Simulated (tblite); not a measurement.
**Geometry relaxation of Si₄H₈O₃ (part 1 of 2)**

The run: geometry relaxation of Si₄H₈O₃, SMILES [SiH3][SiH]1O[SiH2]O[SiH2]O1. Method and program: GFN2-xTB geometry optimisation, gas phase (tblite 0.8.0).

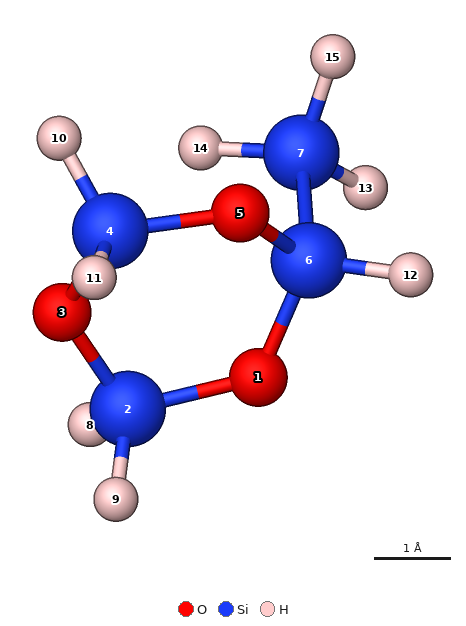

The starting structure (ball-and-stick view, seen at a tilt; atoms are numbered from 1 in the order of the input). Bond lengths as drawn: H–Si 1.40 to 1.43 Å, O–Si 1.74 to 1.79 Å and Si–Si 2.23 Å.

Input file
```
{"job": {"kind": "relax", "xc": "GFN2-xTB", "basis": "xTB"}, "charge": 0, "multiplicity": 1}
O     -0.874616    -0.597811     0.544455
Si    -1.444921     0.871261    -0.294601
O     -0.082053     1.721298    -0.962200
Si     1.566880     1.738758    -0.297742
O      1.887146     0.205287     0.505997
Si     0.791924    -1.173339     0.526696
Si     1.128909    -2.440731    -1.271744
H     -2.347819     0.526422    -1.308672
H     -2.101052     1.721161     0.650332
H      2.501709     1.966240    -1.323353
H      1.649816     2.800700     0.647069
H      1.020244    -1.936145     1.702145
H      0.336176    -3.608192    -1.157253
H      0.756224    -1.705904    -2.421336
H      2.493080    -2.792137    -1.349581
```

The first line tells a small driver script what to run in tblite; the rest is the geometry in Å.

Machine: 1 CPU thread, shared host.

Command:
```bash
OMP_NUM_THREADS=1 python <driver script> task.json out
```

The program's output
```
step      E/eV     max force
  0    -638.45949    3.668
  1    -639.21744    2.222
  2    -639.73277    1.279
  3    -639.82545    0.908
  4    -639.97183    0.694
  5    -640.00289    0.659
  6    -640.17230    0.801
  7    -640.22654    0.660
  8    -640.27015    0.508
  9    -640.28923    0.245
 10    -640.29635    0.199
 11    -640.30044    0.144
 12    -640.30364    0.165
 13    -640.30648    0.142
 14    -640.31001    0.175
 15    -640.31437    0.166
 16    -640.31946    0.163
 17    -640.32387    0.189
 18    -640.32669    0.151
 19    -640.32896    0.171
 20    -640.33194    0.194
 21    -640.33539    0.174
 22    -640.33832    0.139
 23    -640.34050    0.135
 24    -640.34232    0.174
 25    -640.34449    0.175
 26    -640.34700    0.127
 27    -640.34878    0.081
 28    -640.34973    0.077
 29    -640.35058    0.097
 30    -640.35183    0.114
 31    -640.35347    0.115
 32    -640.35495    0.084
 33    -640.35586    0.067
 34    -640.35659    0.076
 35    -640.35772    0.116
 36    -640.35972    0.161
 37    -640.36247    0.160
 38    -640.36485    0.122
 39    -640.36618    0.099
 40    -640.36683    0.076
 41    -640.36735    0.080
 42    -640.36792    0.071
 43    -640.36867    0.063
 44    -640.36953    0.069
 45    -640.37041    0.061
 46    -640.37096    0.050
 47    -640.37142    0.030
 48    -640.37159    0.027
 49    -640.37173    0.026
 50    -640.37195    0.032
 51    -640.37225    0.044
 52    -640.37254    0.038
 53    -640.37271    0.028
 54    -640.37281    0.025
 55    -640.37292    0.031
 56    -640.37311    0.040
 57    -640.37342    0.047
 58    -640.37385    0.050
 59    -640.37424    0.038
 60    -640.37451    0.036
 61    -640.37468    0.037
 62    -640.37490    0.046
 63    -640.37535    0.061
 64    -640.37619    0.087
 65    -640.37743    0.097
 66    -640.37855    0.067
 67    -640.37912    0.042
 68    -640.37930    0.035
 69    -640.37944    0.033
 70    -640.37961    0.040
 71    -640.37974    0.032
 72    -640.37980    0.020
 73    -640.37983    0.012
 74    -640.37984    0.013
 75    -640.37986    0.010
 76    -640.37988    0.011
 77    -640.37989    0.009
 78    -640.37990    0.011
 79    -640.37990    0.010
 80    -640.37990    0.006
```

Trajectory as extended XYZ (Å, eV, eV/Å), 28 frames, from step=0 to step=80
```
15
Properties=species:S:1:pos:R:3:forces:R:3 step=0 energy=-638.45949
O    -0.8746   -0.5978    0.5445    1.6080   1.7080  -1.3620
Si   -1.4449    0.8713   -0.2946    3.4190  -0.8670   1.0070
O    -0.0821    1.7213   -0.9622    0.6200  -1.3840   1.9920
Si    1.5669    1.7388   -0.2977   -2.4330  -2.6340   0.7410
O     1.8871    0.2053    0.5060   -2.1740   0.7060  -1.2560
Si    0.7919   -1.1733    0.5267   -1.1060   3.0720   0.0350
Si    1.1289   -2.4407   -1.2717   -0.2360   0.5250   0.1730
H    -2.3478    0.5264   -1.3087   -0.4450  -0.5140  -1.1050
H    -2.1011    1.7212    0.6503    0.0030   0.2720   0.5930
H     2.5017    1.9662   -1.3234    0.5140  -0.2030  -1.0240
H     1.6498    2.8007    0.6471   -0.1660   0.3370   0.6860
H     1.0202   -1.9361    1.7021    0.0020   0.1020   1.0510
H     0.3362   -3.6082   -1.1573   -0.5510  -1.0280  -0.0880
H     0.7562   -1.7059   -2.4213   -0.2530   0.3710  -1.2070
H     2.4931   -2.7921   -1.3496    1.1970  -0.4630  -0.2350
15
Properties=species:S:1:pos:R:3:forces:R:3 step=3 energy=-639.82545
O    -0.7931   -0.5088    0.4816    0.2080   0.3170  -0.0480
Si   -1.3407    0.8400   -0.2653   -0.7190   0.2640  -0.1170
O    -0.0466    1.6489   -0.8619    0.0970  -0.2040   0.2680
Si    1.4881    1.6631   -0.2802    0.4220   0.6900  -0.1030
O     1.7728    0.2320    0.4510   -0.4240   0.0150  -0.0160
Si    0.7543   -1.0649    0.5363    0.2520  -0.5540   0.0160
Si    1.1204   -2.4153   -1.2612   -0.0110   0.0990  -0.0460
H    -2.3304    0.5081   -1.3325    0.8060  -0.0780   0.2220
H    -2.0824    1.7183    0.6690    0.4870  -0.2910   0.0160
H     2.4927    1.9405   -1.3459   -0.6260  -0.5100   0.1890
H     1.6349    2.7918    0.6678   -0.2460  -0.4890   0.0120
H     1.0118   -1.9022    1.7378   -0.2510   0.8690   0.0820
H     0.3169   -3.6483   -1.1641    0.1120   0.0780  -0.1180
H     0.7461   -1.6945   -2.4807    0.0350  -0.1730  -0.2660
H     2.5368   -2.8119   -1.3616   -0.1410  -0.0310  -0.0920
15
Properties=species:S:1:pos:R:3:forces:R:3 step=6 energy=-640.17230
O    -0.7511   -0.4636    0.4742   -0.2960  -0.3170   0.0780
Si   -1.3443    0.8613   -0.2582    0.0870  -0.0830   0.3770
O    -0.0466    1.6406   -0.8198    0.0850   0.5460  -0.3810
Si    1.4831    1.6851   -0.2629   -0.2030   0.1720   0.0140
O     1.7105    0.2578    0.4419    0.3040  -0.6940   0.2590
Si    0.7582   -1.0904    0.5052    0.1010   0.4030   0.2540
Si    1.1185   -2.4080   -1.3060   -0.0750   0.2040   0.1110
H    -2.1856    0.4642   -1.3579    0.0170  -0.1100  -0.3040
H    -2.0018    1.6950    0.7329    0.0230  -0.0280   0.1390
H     2.3957    1.8228   -1.3769   -0.0530  -0.0930  -0.2130
H     1.5826    2.7343    0.7342   -0.0130   0.0040   0.1430
H     0.9545   -1.7024    1.8241   -0.0960   0.3610   0.0240
H     0.3424   -3.6336   -1.1988   -0.1560  -0.2510  -0.0740
H     0.7568   -1.7435   -2.5514   -0.0180  -0.0160  -0.3140
H     2.5086   -2.8225   -1.3904    0.2910  -0.0950  -0.1130
15
Properties=species:S:1:pos:R:3:forces:R:3 step=9 energy=-640.28923
O    -0.7630   -0.4759    0.4834   -0.1220  -0.1090  -0.0610
Si   -1.3256    0.8638   -0.2339   -0.0030   0.0250  -0.1290
O    -0.0556    1.6938   -0.8342   -0.0680   0.0290   0.1280
Si    1.4626    1.6861   -0.2456    0.0370  -0.0780  -0.0350
O     1.7219    0.2423    0.4550    0.1860   0.1210  -0.1040
Si    0.7607   -1.0798    0.5061   -0.0640   0.0990   0.1980
Si    1.1131   -2.3939   -1.3323   -0.0050   0.0310   0.1710
H    -2.0880    0.4281   -1.4009    0.0780   0.1020   0.0950
H    -1.9538    1.6841    0.7955    0.0050  -0.1170  -0.0630
H     2.3297    1.7390   -1.4186   -0.1060   0.0490   0.0970
H     1.5505    2.7044    0.7980    0.0640  -0.1280  -0.0990
H     0.9080   -1.5401    1.8862   -0.0160   0.0460  -0.0030
H     0.3490   -3.6388   -1.2296   -0.1070  -0.0900  -0.0400
H     0.7649   -1.7821   -2.6193    0.0020   0.0060  -0.0900
H     2.5074   -2.8341   -1.4196    0.1200   0.0140  -0.0630
15
Properties=species:S:1:pos:R:3:forces:R:3 step=12 energy=-640.30364
O    -0.7758   -0.4865    0.4770    0.0100  -0.0010  -0.0660
Si   -1.3233    0.8638   -0.2381   -0.0170  -0.0320   0.0330
O    -0.0601    1.7035   -0.8244    0.0160   0.0150   0.0890
Si    1.4617    1.6813   -0.2474    0.0000   0.0070  -0.0120
O     1.7393    0.2438    0.4483   -0.0060  -0.0670  -0.0350
Si    0.7562   -1.0663    0.5204    0.0120  -0.0160  -0.0530
Si    1.1123   -2.3910   -1.3207    0.0150  -0.0560  -0.0210
H    -2.0763    0.4342   -1.4002   -0.0300   0.0440  -0.0700
H    -1.9510    1.6719    0.7951   -0.0430  -0.0590   0.0010
H     2.3167    1.7385   -1.4168    0.0030   0.0580  -0.0650
H     1.5553    2.6912    0.7946    0.0680  -0.0210  -0.0030
H     0.9031   -1.5231    1.8953   -0.0090   0.0410   0.0980
H     0.3399   -3.6458   -1.2360    0.0100   0.0870  -0.0230
H     0.7668   -1.7862   -2.6291    0.0470  -0.0680   0.1430
H     2.5169   -2.8324   -1.4280   -0.0770   0.0690  -0.0170
15
Properties=species:S:1:pos:R:3:forces:R:3 step=15 energy=-640.31437
O    -0.7834   -0.4981    0.4591    0.1110  -0.0430  -0.0160
Si   -1.3259    0.8592   -0.2399   -0.0400  -0.0260   0.0110
O    -0.0640    1.7145   -0.7970   -0.0040   0.0350  -0.0130
Si    1.4642    1.6764   -0.2509    0.0600  -0.0060   0.0070
O     1.7534    0.2363    0.4333   -0.1040  -0.1100  -0.0260
Si    0.7545   -1.0619    0.5258    0.0640  -0.1310   0.0800
Si    1.1139   -2.3971   -1.3106   -0.0250   0.0690   0.0980
H    -2.0686    0.4491   -1.4123   -0.0580   0.0200  -0.1150
H    -1.9571    1.6493    0.7970   -0.1080   0.0080   0.0850
H     2.3033    1.7481   -1.4276    0.0320   0.0420  -0.1160
H     1.5734    2.6746    0.7927    0.0840   0.0710   0.0900
H     0.8956   -1.4956    1.9205   -0.0300   0.0940  -0.1010
H     0.3325   -3.6372   -1.2465   -0.0390  -0.0550   0.0220
H     0.7769   -1.8023   -2.6138   -0.0190   0.0460  -0.0220
H     2.5128   -2.8184   -1.4393    0.0750  -0.0150   0.0160
15
Properties=species:S:1:pos:R:3:forces:R:3 step=18 energy=-640.32669
O    -0.7786   -0.5157    0.4315   -0.0120   0.0050  -0.0060
Si   -1.3340    0.8499   -0.2420    0.0020   0.0330  -0.0330
O    -0.0684    1.7299   -0.7593   -0.0120  -0.0060  -0.0060
Si    1.4749    1.6700   -0.2552    0.0150   0.0310   0.0050
O     1.7577    0.2166    0.4079    0.0040   0.0750  -0.0450
Si    0.7582   -1.0725    0.5396   -0.0230  -0.0260  -0.0120
Si    1.1145   -2.4006   -1.2876    0.0280  -0.0690  -0.0710
H    -2.0669    0.4730   -1.4405    0.0260   0.0310   0.0250
H    -1.9808    1.6186    0.8081   -0.0700  -0.0520   0.0160
H     2.2900    1.7679   -1.4547   -0.0390  -0.0080   0.0090
H     1.6105    2.6608    0.7994    0.0860  -0.0070   0.0240
H     0.8830   -1.4520    1.9434   -0.0080   0.0150   0.0230
H     0.3184   -3.6325   -1.2557   -0.0070  -0.0820   0.0640
H     0.7867   -1.8148   -2.5946   -0.0630   0.1220  -0.0630
H     2.5164   -2.8018   -1.4500    0.0730  -0.0590   0.0710
15
Properties=species:S:1:pos:R:3:forces:R:3 step=21 energy=-640.33539
O    -0.7751   -0.5231    0.4132   -0.0740   0.0320  -0.0180
Si   -1.3386    0.8496   -0.2451    0.0330   0.0060   0.0730
O    -0.0709    1.7387   -0.7384    0.0200   0.0580   0.0130
Si    1.4823    1.6737   -0.2565   -0.0800   0.0320   0.0060
O     1.7553    0.2120    0.3857    0.0300  -0.0460   0.0150
Si    0.7590   -1.0827    0.5443    0.0030   0.1080  -0.1360
Si    1.1190   -2.4129   -1.2880    0.0070  -0.0480  -0.1370
H    -2.0620    0.4918   -1.4553    0.0270   0.0190   0.0310
H    -2.0082    1.5904    0.8181   -0.0040  -0.0860  -0.0650
H     2.2754    1.7775   -1.4714   -0.0390  -0.0050   0.0310
H     1.6489    2.6525    0.8095    0.0550  -0.0430  -0.0370
H     0.8736   -1.4213    1.9586    0.0050  -0.0110   0.0280
H     0.3099   -3.6455   -1.2486    0.0870   0.0290   0.0280
H     0.7808   -1.7995   -2.5937    0.0020  -0.0040   0.1160
H     2.5323   -2.8045   -1.4423   -0.0710  -0.0400   0.0540
15
Properties=species:S:1:pos:R:3:forces:R:3 step=24 energy=-640.34232
O    -0.7809   -0.5309    0.3944    0.0420  -0.0090   0.0070
Si   -1.3398    0.8496   -0.2443    0.0120  -0.0040  -0.0160
O    -0.0743    1.7547   -0.7157   -0.0350   0.0580   0.0350
Si    1.4829    1.6766   -0.2578    0.0010  -0.0390   0.0110
O     1.7612    0.2054    0.3652   -0.0150   0.0070   0.0000
Si    0.7587   -1.0817    0.5370   -0.0050  -0.0160  -0.0120
Si    1.1233   -2.4270   -1.2943   -0.0210   0.0800   0.1150
H    -2.0575    0.5146   -1.4636    0.0290   0.0050   0.0010
H    -2.0367    1.5548    0.8182   -0.0170  -0.0030   0.0150
H     2.2593    1.7908   -1.4815   -0.0270  -0.0130   0.0040
H     1.6929    2.6401    0.8111    0.0200  -0.0080   0.0010
H     0.8667   -1.3991    1.9688   -0.0110   0.0250  -0.1720
H     0.3113   -3.6537   -1.2397    0.0760  -0.0070  -0.0040
H     0.7765   -1.7868   -2.5774    0.0000  -0.0160   0.0020
H     2.5382   -2.8103   -1.4302   -0.0500  -0.0590   0.0130
15
Properties=species:S:1:pos:R:3:forces:R:3 step=27 energy=-640.34878
O    -0.7813   -0.5385    0.3744    0.0030   0.0160  -0.0070
Si   -1.3389    0.8498   -0.2430   -0.0440   0.0310  -0.0410
O    -0.0829    1.7837   -0.6825   -0.0180   0.0060   0.0790
Si    1.4813    1.6756   -0.2567    0.0430   0.0240  -0.0120
O     1.7646    0.1980    0.3443    0.0100   0.0700  -0.0170
Si    0.7577   -1.0797    0.5242   -0.0180  -0.0100   0.0570
Si    1.1246   -2.4295   -1.2863    0.0100  -0.0100   0.0440
H    -2.0416    0.5374   -1.4749    0.0150  -0.0140  -0.0410
H    -2.0657    1.5143    0.8226   -0.0150   0.0390   0.0520
H     2.2331    1.7977   -1.4935   -0.0100  -0.0180  -0.0290
H     1.7407    2.6220    0.8149   -0.0100   0.0110   0.0230
H     0.8556   -1.3640    1.9561    0.0120  -0.0450  -0.0390
H     0.3283   -3.6621   -1.2329    0.0110  -0.0440  -0.0020
H     0.7736   -1.7805   -2.5601    0.0010  -0.0150  -0.0620
H     2.5327   -2.8273   -1.4165    0.0110  -0.0400  -0.0040
15
Properties=species:S:1:pos:R:3:forces:R:3 step=30 energy=-640.35183
O    -0.7806   -0.5374    0.3629   -0.0450   0.0240  -0.0100
Si   -1.3445    0.8544   -0.2445   -0.0200   0.0160   0.0500
O    -0.0880    1.7986   -0.6541    0.0080   0.0450   0.0440
Si    1.4843    1.6805   -0.2571   -0.0310   0.0420   0.0010
O     1.7645    0.2007    0.3328    0.0120  -0.0430   0.0220
Si    0.7560   -1.0770    0.5239    0.0120   0.0670  -0.0730
Si    1.1260   -2.4317   -1.2804    0.0000  -0.0370  -0.0790
H    -2.0273    0.5439   -1.4882    0.0010  -0.0010  -0.0280
H    -2.0774    1.4999    0.8334    0.0020   0.0120  -0.0200
H     2.2164    1.7943   -1.5058    0.0000   0.0040  -0.0350
H     1.7590    2.6136    0.8224   -0.0020   0.0270   0.0010
H     0.8502   -1.3471    1.9518    0.0250  -0.0760   0.0820
H     0.3374   -3.6718   -1.2317    0.0080  -0.0040   0.0040
H     0.7737   -1.7833   -2.5624    0.0310  -0.0660   0.0410
H     2.5320   -2.8407   -1.4126   -0.0010  -0.0110   0.0000
15
Properties=species:S:1:pos:R:3:forces:R:3 step=33 energy=-640.35586
O    -0.7864   -0.5311    0.3504    0.0240  -0.0050   0.0140
Si   -1.3559    0.8644   -0.2441    0.0370   0.0010   0.0290
O    -0.0953    1.8226   -0.6114   -0.0140   0.0530  -0.0140
Si    1.4860    1.6915   -0.2585   -0.0280  -0.0090   0.0270
O     1.7680    0.2063    0.3233   -0.0320  -0.0220   0.0110
Si    0.7532   -1.0652    0.5137    0.0100  -0.0430  -0.0300
Si    1.1283   -2.4397   -1.2783    0.0040  -0.0150   0.0050
H    -2.0176    0.5533   -1.5031    0.0250   0.0390   0.0330
H    -2.0965    1.4911    0.8391   -0.0190   0.0150  -0.0380
H     2.2021    1.7964   -1.5202   -0.0370   0.0140   0.0100
H     1.7810    2.6133    0.8256    0.0100   0.0370  -0.0170
H     0.8540   -1.3617    1.9409    0.0020  -0.0130  -0.0060
H     0.3539   -3.6867   -1.2258   -0.0340  -0.0060   0.0080
H     0.7774   -1.7943   -2.5577    0.0240  -0.0580  -0.0250
H     2.5293   -2.8634   -1.4037    0.0290   0.0140  -0.0060
15
Properties=species:S:1:pos:R:3:forces:R:3 step=36 energy=-640.35972
O    -0.7865   -0.5264    0.3480    0.0500   0.0020   0.0110
Si   -1.3555    0.8725   -0.2374    0.0190   0.0150  -0.0580
O    -0.1030    1.8500   -0.5884    0.0000  -0.0380   0.0190
Si    1.4805    1.6983   -0.2537    0.0400  -0.0110  -0.0050
O     1.7640    0.2075    0.3221   -0.0350   0.0990  -0.0340
Si    0.7532   -1.0660    0.4993   -0.0180  -0.0830   0.1370
Si    1.1317   -2.4514   -1.2790    0.0320  -0.0480   0.0290
H    -2.0102    0.5683   -1.5026    0.0370   0.0330   0.0320
H    -2.1153    1.4939    0.8313   -0.0290   0.0240   0.0270
H     2.1879    1.8035   -1.5242   -0.0670  -0.0030   0.0590
H     1.7964    2.6263    0.8206    0.0010  -0.0040  -0.0180
H     0.8612   -1.3888    1.9267   -0.0150   0.0330  -0.1010
H     0.3585   -3.6986   -1.2171   -0.0350  -0.0050   0.0070
H     0.7853   -1.8151   -2.5588    0.0060  -0.0340  -0.0990
H     2.5334   -2.8770   -1.3965    0.0160   0.0190  -0.0050
```

Time and hardware: the GFN2-xTB geometry optimisation behind this (15 atoms in its input) took 3.2 s of wall time on one thread of Arm Neoverse V1. The machine was shared with other jobs.
